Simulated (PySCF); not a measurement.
**C2H4O2, SMILES `CC(=O)O`: what the electrons do**

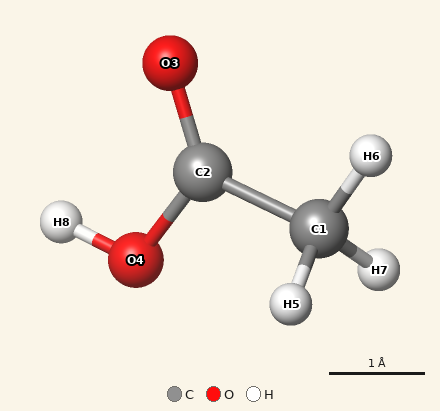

The molecule, with its atoms numbered as below. No frequency check shows the geometry to be a minimum.

Coordinates in Å:

```
C1       1.3891   -0.1263    0.0000
C2      -0.0907    0.1257    0.0001
O3      -0.6238    1.2009   -0.0000
O4      -0.7864   -1.0208    0.0000
H5       1.6526   -0.7121    0.8772
H6       1.9246    0.8174    0.0046
H7       1.6536   -0.7035   -0.8826
H8      -1.7391   -0.8390   -0.0003
```

Part 1: Bonding charge

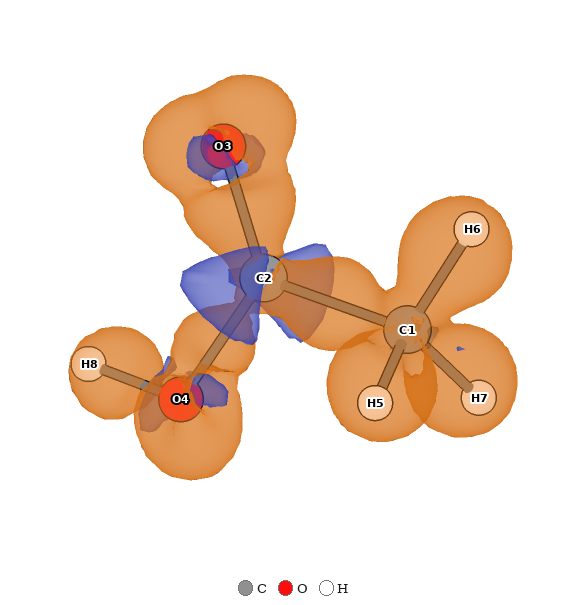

Deformation density (molecule less spherical, spin-averaged free atoms at the same positions), surfaces at ±0.14 e/Å³; orange: gain, blue: loss.

Level of theory: BLYP/def2-TZVP (PySCF), at a geometry from GFN2-xTB.

How much density has each bond gained at its critical point, relative to the free atoms?

Answer. O4–H8: +0.74 e/Å³ at the bond critical point (bond length 0.97 Å, Mayer order 0.9). C2–O3: +0.72 e/Å³ at the bond critical point (bond length 1.20 Å, Mayer order 2.1). C1–H6: +0.71 e/Å³ at the bond critical point (bond length 1.08 Å, Mayer order 1.0). C1–H5 and C1–H7: +0.68 e/Å³ at the bond critical point (bond length 1.09 Å, Mayer order 0.9). C1–C2: +0.54 e/Å³ at the bond critical point (bond length 1.50 Å, Mayer order 1.0). C2–O4: +0.27 e/Å³ at the bond critical point (bond length 1.34 Å, Mayer order 1.2). In all, 1.7 electrons gather in the regions of gain relative to the promolecule.

Where do the Hirshfeld charges lie?

Answer. The highest Hirshfeld charge is on C2 (+0.20 e), the lowest on O3 (−0.27 e).

```
atom  charge (e)
  C1       −0.10
  C2       +0.20
  O3       −0.27
  O4       −0.17
  H5       +0.05
  H6       +0.05
  H7       +0.05
  H8       +0.17
```

Part 2: Local ionisation energy

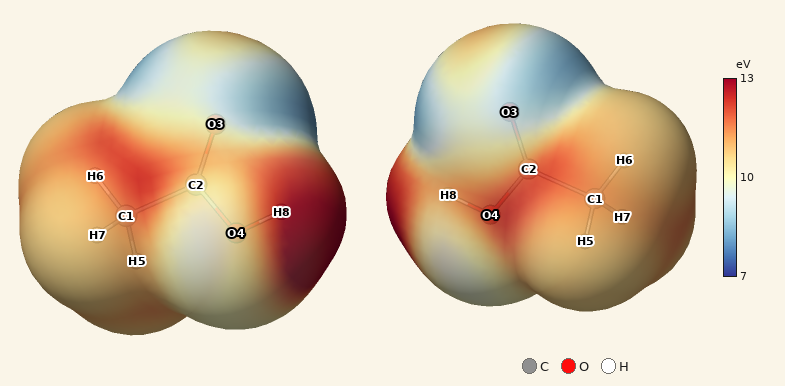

Average local ionisation energy on the surface of electron density 0.001 a.u. (back view left, front view right).

Where are the most loosely bound electrons on this surface?

Answer. The lowest value is 8.0 eV, near O3 (1.90 Å) and H8 (1.98 Å). Further minima include 9.6 eV, 1.8 Å from O4, and at like points elsewhere; 10.6 eV, 1.4 Å from H5, and at like points elsewhere. For comparison, the highest occupied orbital lies at −6.3 eV.

What volume does the surface enclose, and what is the dipole moment?

Answer. About 79 Å³; the dipole moment is 1.8 D.

Part 3: Excited states

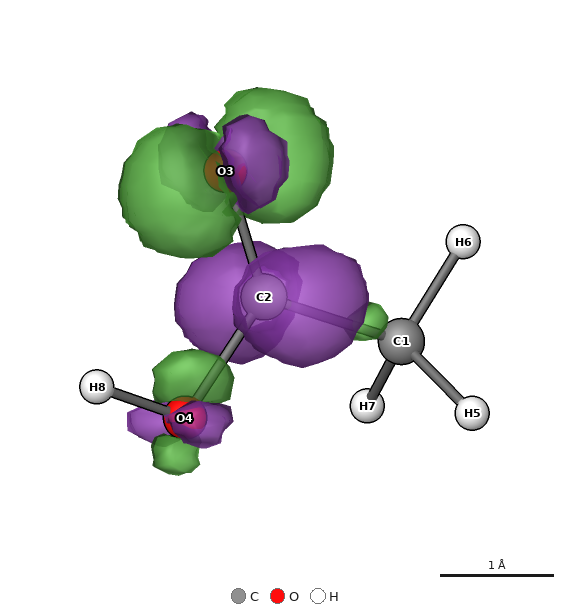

Unrelaxed difference density of S₁ less the ground state (full linear response singlet states), ±0.1 e/Å³; purple: gain, green: loss.

PySCF calculation, CAM-B3LYP/6-31G*, gas phase; geometry: GFN2-xTB. Without diffuse functions Rydberg states are missing, so the states' numbers hold for this basis only.

How does the charge move on excitation?

Answer. 0.76 e is displaced in all, of which about 0.4 e passes between atoms: O3 (0.40 e) loses electrons and C2 (0.34 e) gains them. The state: 5.97 eV (208 nm), f = 0.001 (very weak), n → π*; the leading pair carries 100 %; hole on O3 (71 %), O4 (10 %) and C2 (10 %), electron on C2 (44 %), O3 (31 %) and O4 (12 %); their centroids lie 0.6 Å apart.

Part 4: Removing or adding an electron

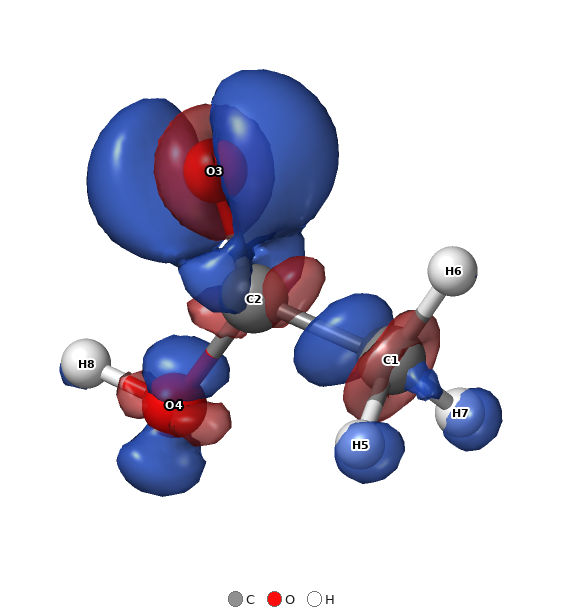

Fukui function f⁻ = ρ(N) − ρ(N−1) at fixed geometry, surfaces at ±0.05 e/Å³ (blue positive, red negative).

Level of theory: ωB97X/def2-SVPD (PySCF), at a geometry from GFN2-xTB.

On which atoms does the density change most on removal of an electron?

Answer. f⁻ (Hirshfeld-condensed) is largest on O3 (0.44); the vertical ionisation energy is 10.86 eV. Condensed values hint at sites of electrophilic attack but needn't mark the atom that reacts. Orbital relaxation makes it negative in places (0.25 e in all).

Part 5: Localised orbitals

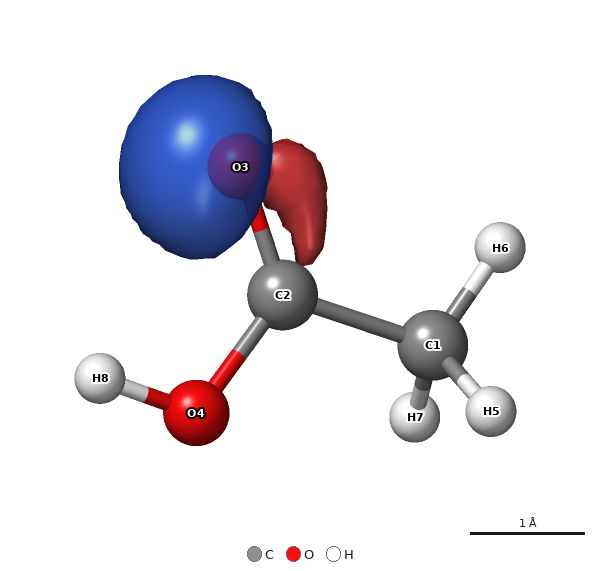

Foster–Boys orbitals, occupied; each surface holds about 80 % of the orbital's density. Energies are diagonal elements of the Fock matrix.

Method: PBE/6-311G**; geometry: GFN2-xTB; program: PySCF.

What does this orbital represent?

Answer. Lone pair on O3 (sp2.2-type) (O3 94 %, C2 5 %; −10.8 eV).

How do all the valence pairs divide up?

Answer. 12 pairs: 6 σ bonds, 3 lone pairs, 2 bent bonds and 1 strongly polarised pair.

Part 6: Stretching a bond

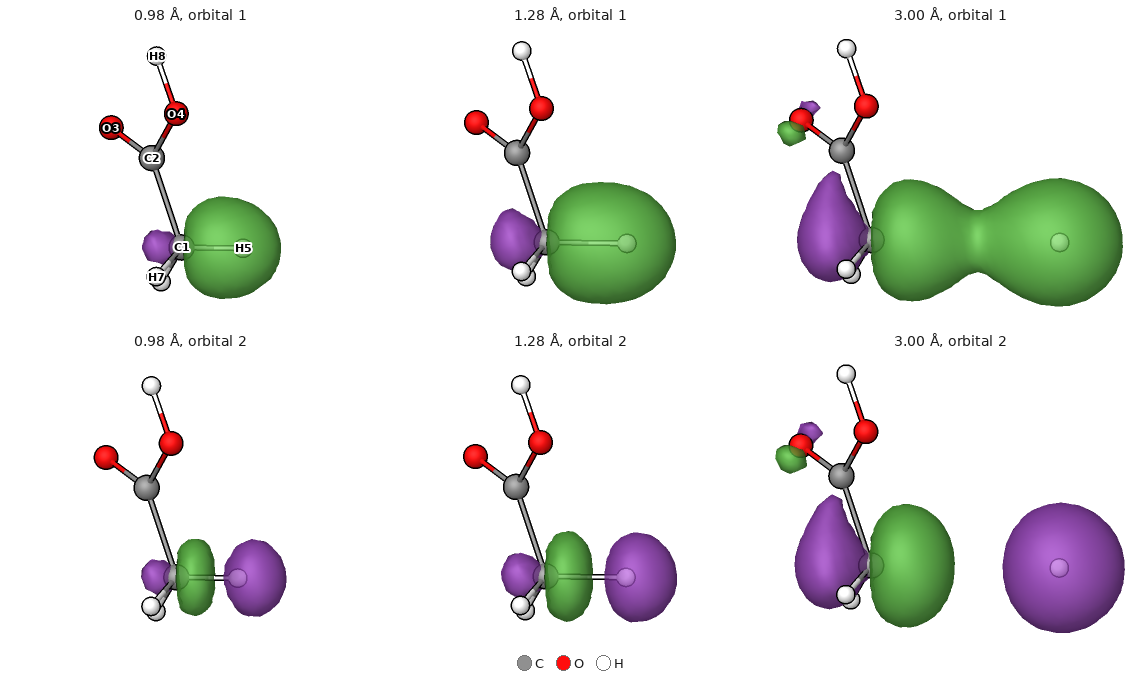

Rigid stretch of the C1–H5 bond. The two CASSCF(2,2) natural orbitals nearest half filling (orbital 1 the more occupied).

PySCF calculation, def2-SVP basis, gas phase; geometry: GFN2-xTB.

How do the occupations change along the stretch?

Answer. 0.98 Å: 1.99 and 0.01; 1.28 Å: 1.97 and 0.03; 3.00 Å: 1.28 and 0.72. At the longest distance computed (3.00 Å) they are 1.28 and 0.72, and the effective number of unpaired electrons is 1.7.

Where does the UHF solution part from RHF?

Answer. Between 1.44 Å (⟨S²⟩ = 0, the two coincide) and 1.66 Å (⟨S²⟩ = 0.04); at 3.00 Å ⟨S²⟩ is 1.00 and UHF lies 3.6 eV below RHF.

How much energy does the stretch cost?

Answer. By CASSCF, 4.3 eV from the lowest point of the scan (1.07 Å) to 3.00 Å; RHF gives 7.5 eV from its own lowest point. The fragments aren't relaxed and dynamic correlation is missing, so this isn't a bond dissociation energy.

The PySCF runs shown took 16 s, 110 s, 120 s, 11 s and 80 s on 1 thread of Intel(R) Xeon(R) Platinum 8259CL CPU @ 2.50GHz (Skylake/Cascade Lake) (shared host).
